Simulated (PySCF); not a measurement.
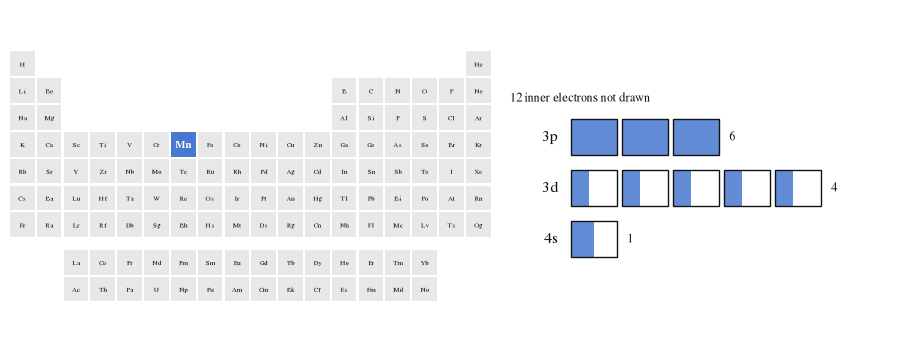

Fig. 1: Left, the place of manganese in the periodic table; right, the outer shells of the nominal configuration: a box for each of the 2l + 1 orbitals, shaded by the share of the shell that is filled, with the electron count at the right.

# Mn²⁺: atomic calculation

Mn²⁺, configuration 1s2 2s2 2p6 3s2 3p6 3d4 4s1, multiplicity 6. Computed at this level: unrestricted M06-L, aug-cc-pVTZ-DK, spin-free X2C-1e, Gaussian nucleus (PySCF).

### Input file
```python
from pyscf import gto, scf, dft, mp, cc
import basis_set_exchange as bse
mol = gto.M(atom="Mn 0 0 0", charge=2, spin=5, symmetry="D2h",
            basis=gto.basis.parse(bse.get_basis("aug-cc-pVTZ-DK", elements=["Mn"], fmt="nwchem")),
            nucmod="G")
mf = dft.UKS(mol, xc="M06L").sfx2c1e()
mf.irrep_nelec = {'Ag': (5, 3), 'B1g': (1, 0), 'B2g': (1, 0), 'B3g': (1, 0), 'B1u': (2, 2), 'B2u': (2, 2), 'B3u': (2, 2)}
mf.kernel()
```

The script is an equivalent of what the driver set up; the driver started from orbitals of its own, so the log can be shorter than this script's would be, and it computed the properties (radii, ⟨L²⟩, response) afterwards. It held the occupations shell by shell, which the script's counts by irreducible representation don't always enforce.

### Log (extracts)
```
damping factor = 0
level_shift factor = 0
DIIS = <class 'pyscf.scf.diis.CDIIS'>
diis_start_cycle = 1
diis_space = 10
diis_damp = 0
SCF conv_tol = 1e-09
SCF conv_tol_grad = None
number electrons alpha = 14  beta = 9
XC functionals = M06L
    Y. Zhao and D. G. Truhlar.,  J. Chem. Phys. 125, 194101 (2006)
    Y. Zhao and D. G. Truhlar.,  J. Chem. Phys. 125, 194101 (2006)
    Y. Zhao and D. G. Truhlar.,  Theor. Chem. Acc. 120, 215 (2008)
cycle= 1 E= -1157.34287925845  delta_E= -0.00777  |g|= 0.0187  |ddm|= 0.827
cycle= 2 E= -1157.34295855638  delta_E= -7.93e-05  |g|= 0.00611  |ddm|= 0.164
cycle= 3 E= -1157.34296443975  delta_E= -5.88e-06  |g|= 0.00316  |ddm|= 0.0332
cycle= 4 E= -1157.34296635184  delta_E= -1.91e-06  |g|= 0.000417  |ddm|= 0.0137
cycle= 5 E= -1157.34296632165  delta_E= 3.02e-08  |g|= 0.000369  |ddm|= 0.00605
cycle= 6 E= -1157.3429663513  delta_E= -2.96e-08  |g|= 0.000179  |ddm|= 0.00248
cycle= 7 E= -1157.34296635316  delta_E= -1.87e-09  |g|= 9.07e-05  |ddm|= 0.000178
cycle= 8 E= -1157.34296635342  delta_E= -2.55e-10  |g|= 7.56e-05  |ddm|= 0.000121
cycle= 9 E= -1157.34296635331  delta_E= 1.05e-10  |g|= 0.000152  |ddm|= 4.45e-05
cycle= 10 E= -1157.3429663534  delta_E= -8.69e-11  |g|= 0.000105  |ddm|= 0.000187
cycle= 11 E= -1157.34296635349  delta_E= -9.32e-11  |g|= 8.1e-05  |ddm|= 3.3e-05
cycle= 12 E= -1157.3429663534  delta_E= 8.82e-11  |g|= 0.000127  |ddm|= 0.000138
cycle= 13 E= -1157.34296635358  delta_E= -1.72e-10  |g|= 4.79e-05  |ddm|= 5.15e-05
cycle= 14 E= -1157.34296635361  delta_E= -2.89e-11  |g|= 2.55e-06  |ddm|= 3.17e-05
converged SCF energy = -1157.34296635361  <S^2> = 8.7508713  2S+1 = 6.0002904
```

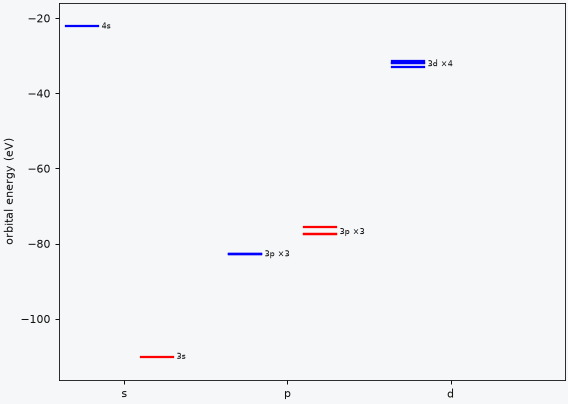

Fig. 2: Orbital energies of the mean field, from the top down to −110.1 eV, by angular momentum, α spin at the left of each column and β at the right; ×n counts the orbitals under one label. Empty levels that the record names by l alone aren't drawn. The highest filled orbital is 4s α at −22.2 eV, the lowest empty one d α at −31.1 eV.

### Results in brief

- outcome: converged
- total energy: −1157.3430 hartree
- ⟨S²⟩: 8.751
- ⟨L²⟩: 6.01
- SCF iterations: 14
- hardware: 1 CPU thread, shared host
- CPU time: 7.4 s (integrals apart)

### Notes

The driver held the occupations shell by shell, and empty d levels lie below the filled 4s. The script shown fixes the counts by irreducible representation only, so by itself it can fall to another configuration. This is not the ground configuration of the species.
